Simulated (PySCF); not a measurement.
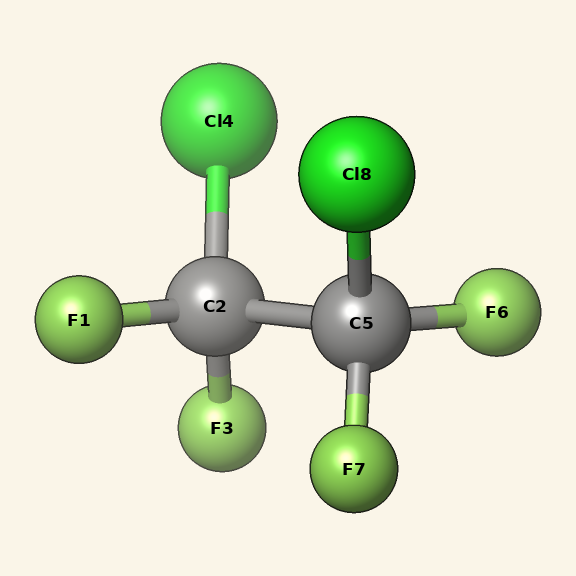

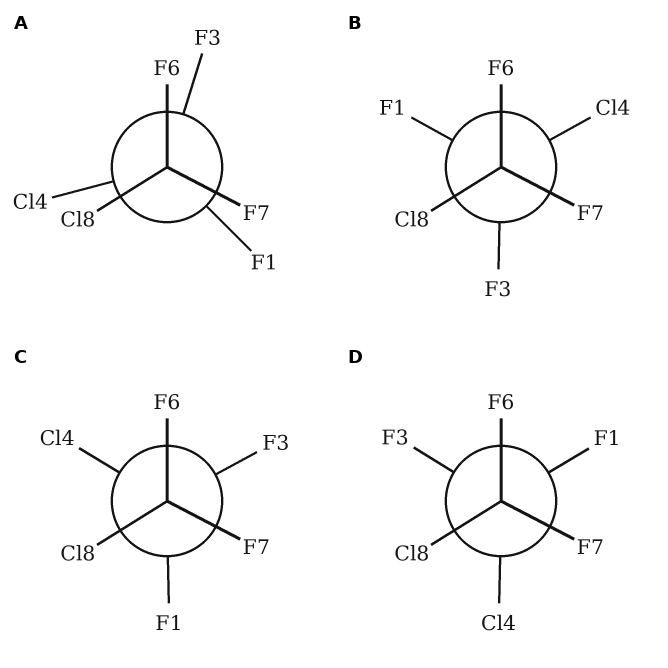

Distant atoms are faded towards the background colour. Bonds that would overlap in a projection are set slightly apart. Computed geometry: PBE0-D3(BJ)/def2-SVP optimisation. No frequency run is at hand to confirm it as a minimum.

Which Newman projection shows the view along C5–C2, with C5 in front?

C. The torsion angle Cl8–C5–C2–Cl4 is 63°, synclinal (gauche).

Time and hardware: the PBE0-D3(BJ)/def2-SVP geometry optimisation behind this (8 atoms in its input) took 92 s (wall time) on one thread (processor not recorded).
